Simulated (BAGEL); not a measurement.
**BH3 (SMILES B) at B3LYP/def2-TZVPPD (density fitting with qzvpp-jkfit)**

Aim: the energy change on altering one bond length of BH3 at B3LYP/def2-TZVPPD (density fitting with qzvpp-jkfit), from 2 runs. 

The calculation is run with BAGEL 1.2.2.

15 further runs of the same task are left out: 15 set aside as unsound or not needed.

### 1 Starting point

The species is BH3 (4 atoms), meant as a singlet with charge 0. As SMILES, `B`. The shape is that of a PBE0-D4/def2-TZVP optimisation.

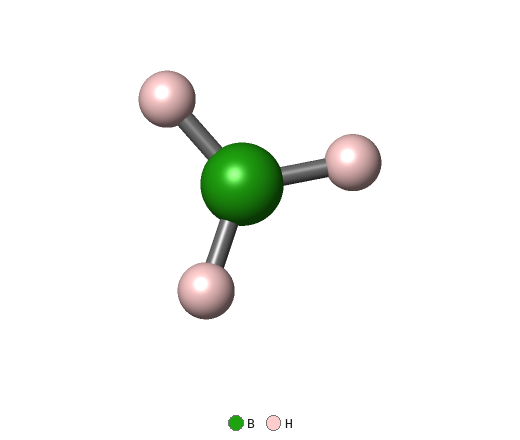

Viewed from a chosen angle; boron green, hydrogen pink.

### 2 A single-point energy at B3LYP/def2-TZVPPD (density fitting with qzvpp-jkfit)

input.json

```json
{ "bagel" : [

{
  "title" : "molecule",
  "basis" : "def2-tzvppd.json",
  "df_basis" : "qzvpp-jkfit",
  "angstrom" : true,
  "geometry" : [
    { "atom" : "B", "xyz" : [    0.013900,   -0.015100,   -0.005100 ] },
    { "atom" : "H", "xyz" : [    0.982200,    0.381700,    0.568800 ] },
    { "atom" : "H", "xyz" : [   -0.276200,   -1.171800,    0.043000 ] },
    { "atom" : "H", "xyz" : [   -0.664400,    0.744900,   -0.626900 ] }
  ]
},
{
  "title" : "ks",
  "xc_func" : "b3lyp"
},
{
  "title" : "print",
  "file" : "orbitals.molden",
  "orbitals" : true
}

]}
```

The basis set def2-TZVPPD is read from a file made from the Basis Set Exchange's data (not shown).

The run is started by

```sh
$ BAGEL_NUM_THREADS=1 BAGEL input.json > input.out
```

The program printed:

```text
* using 1 threads per process

  ===============================================================
  ===============================================================

  *** Geometry ***

  { "atom" : "B", "xyz" : [      0.026267,     -0.028535,     -0.009638 ] },
  { "atom" : "H", "xyz" : [      1.856089,      0.721308,      1.074876 ] },
  { "atom" : "H", "xyz" : [     -0.521942,     -2.214381,      0.081258 ] },
  { "atom" : "H", "xyz" : [     -1.255534,      1.407657,     -1.184669 ] },

  Number of auxiliary basis functions:      129

  Since a DF basis is specified, we compute 2- and 3-index integrals:
    o Being stored without compression. Storage requirement is 0.008 GB

  Number of basis functions:       88
  Number of electrons      :        8

    * METHOD: MOLECULE                             0.03

  *** Kohn-Sham DFT ***

    * Removing 4596 points whose weight is below 1.00e-10
    * Grid points: 55028

  === Nuclear Repulsion ===
     7.4188382348

       - DIIS with orbital gradients will be used.

  === KS iteration (b3lyp / def2-tzvppd.json) ===
      0        -20.78921608          0.10162129           0.10
      1        -24.70075164          0.08447582           0.10
      2        -25.79253873          0.06010308           0.10
      3        -26.61789861          0.00544492           0.10
      4        -26.62452238          0.00037154           0.10
      5        -26.62454764          0.00003473           0.10
      6        -26.62454786          0.00000367           0.10
      7        -26.62454786          0.00000022           0.10
      8        -26.62454786          0.00000005           0.10
      9        -26.62454786          0.00000001           0.10
    * SCF iteration converged.

    * Permanent dipole moment:
           (   -0.000024,     0.000012,     0.000062) a.u.

    * METHOD: KS                                   1.19

    * METHOD: PRINT                                0.01

  ===============================================================
```

Run time: 1.4 s. Hardware: 1 thread of Arm Neoverse V2, shared host; peak memory 0.23 GiB.

### 3 The distorted shape

calc.json

```json
{ "bagel": [

{
  "title": "molecule",
  "basis": "def2-tzvppd.json",
  "df_basis": "qzvpp-jkfit",
  "angstrom": true,
  "geometry": [
    { "atom": "B", "xyz": [    0.158940,    0.563211,   -0.029148 ] },
    { "atom": "H", "xyz": [    1.127240,    0.960011,    0.544752 ] },
    { "atom": "H", "xyz": [   -0.276200,   -1.171800,    0.043000 ] },
    { "atom": "H", "xyz": [   -0.519360,    1.323211,   -0.650948 ] }
  ]
},
{ "title": "ks", "xc_func": "b3lyp" },
{ "title": "print", "file": "orbitals.molden", "orbitals": true }

]}
```

The basis set def2-TZVPPD is read from a file made from the Basis Set Exchange's data (not shown).

The run is started by

```sh
$ BAGEL_NUM_THREADS=1 BAGEL calc.json > calc.out
```

The program printed:

```text
* using 1 threads per process

  ===============================================================
  ===============================================================

  *** Geometry ***

  { "atom" : "B", "xyz" : [      0.300353,      1.064315,     -0.055082 ] },
  { "atom" : "H", "xyz" : [      2.130175,      1.814158,      1.029432 ] },
  { "atom" : "H", "xyz" : [     -0.521942,     -2.214381,      0.081258 ] },
  { "atom" : "H", "xyz" : [     -0.981448,      2.500506,     -1.230113 ] },

  Number of auxiliary basis functions:      129

  Since a DF basis is specified, we compute 2- and 3-index integrals:
    o Being stored without compression. Storage requirement is 0.008 GB

  Number of basis functions:       88
  Number of electrons      :        8

    * METHOD: MOLECULE                             0.03

  *** Kohn-Sham DFT ***

    * Removing 4051 points whose weight is below 1.00e-10
    * Grid points: 55573

  === Nuclear Repulsion ===
     6.5748026544

       - DIIS with orbital gradients will be used.

  === KS iteration (b3lyp / def2-tzvppd.json) ===
      0        -20.67111452          0.09205064           0.11
      1        -24.50466897          0.07473252           0.11
      2        -25.17241011          0.06317990           0.11
      3        -26.53943119          0.00833557           0.11
      4        -26.55597880          0.00142003           0.11
      5        -26.55636913          0.00050345           0.11
      6        -26.55642546          0.00014053           0.11
      7        -26.55643010          0.00001649           0.11
      8        -26.55643017          0.00000243           0.11
      9        -26.55643018          0.00000024           0.11
     10        -26.55643018          0.00000002           0.11
     11        -26.55643018          0.00000000           0.11
    * SCF iteration converged.

    * Permanent dipole moment:
           (   -0.093210,    -0.371603,     0.015493) a.u.

    * METHOD: KS                                   1.46

    * METHOD: PRINT                                0.01

  ===============================================================
```

Run time: 1.6 s. Hardware: 1 thread of Arm Neoverse V2, shared host; peak memory 0.23 GiB.

### 4 Outcome

At B3LYP/def2-TZVPPD (density fitting with qzvpp-jkfit):

| quantity | value |
| --- | --- |
| first shape: total energy | -26.62455 Eh |
| first shape: dipole moment | 0.00 D |
| first shape: HOMO energy | -9.74 eV |
| first shape: LUMO energy | -2.23 eV |
| first shape: HOMO–LUMO gap | 7.50 eV |
| distorted shape: total energy | -26.55643 Eh |
| distorted shape: dipole moment | 0.97 D |
| distorted shape: HOMO energy | -8.18 eV |
| distorted shape: LUMO energy | -2.56 eV |
| distorted shape: HOMO–LUMO gap | 5.62 eV |
| energy change with the B1–H3 bond stretched from 1.193 to 1.790 Å | 1.854 eV |

What this shows: With the B1–H3 bond stretched from 1.193 to 1.790 Å the energy rises by 1.85 eV (43 kcal/mol). The first shape isn't relaxed at this level, so the change isn't measured from a minimum.
